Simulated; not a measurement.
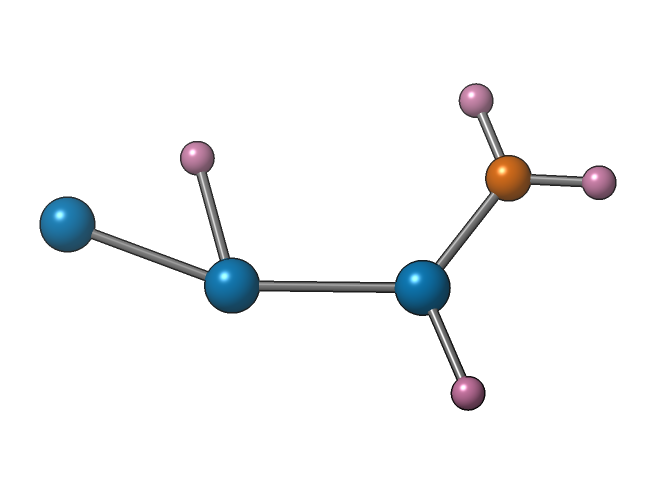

Rendered structure (ball-and-stick style). Colours: carbon orange, silicon blue, hydrogen pink.

The computed structure is the end point of a PBE-D4/def2-SVP optimisation. No frequency run is at hand to confirm it as a minimum.

What is the molecular formula?

Answer. CH4Si3, 8 atoms: 1 carbon, 4 hydrogen and 3 silicon.

How many bonds of each kind are drawn?

Answer. 2 Si–Si, 2 C–H, 2 Si–H, 1 C–Si. Sticks follow a distance rule.

Cost: a run of the calculation behind this (8 atoms in its input) took 63 s on 2 threads of Intel Xeon Platinum 8259CL. The host was shared with other jobs. The program was a development build.
